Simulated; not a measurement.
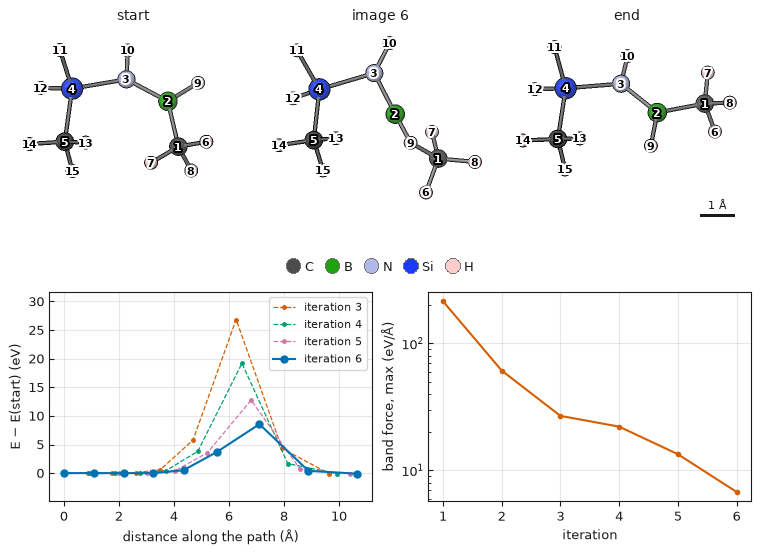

A search for the minimum-energy path of C2H10BNSi by the nudged elastic band. Images are numbered from 0 (start) to 8 (end). The plot follows the band through its iterations. The picture is a ball-and-stick view, seen at a tilt.

Level of theory: RKS PBE/def2-SVP. Run with 7 movable images; climbing image; force threshold 0.03 eV/Å; iteration limit 6; starting path through a guess of the saddle point.

### Did the band converge, and can the barrier be trusted?

The result isn't final. The band hadn't converged when the run stopped after 6 iterations. The largest component of the band force went from 220 to 6.8 eV/Å. The barrier read from it is provisional: over the last two iterations the highest image moved from 19.18 eV to 8.55 eV. The iteration limit was low. The first iteration put the highest image at 109.84 eV. Forward barrier 8.55 eV, backward barrier 8.66 eV, with image 6 at the top; the reaction energy is −0.10 eV.

Cost: 110 s on 2 threads of Arm Neoverse V2 (shared host), peak memory 0.16 GiB.
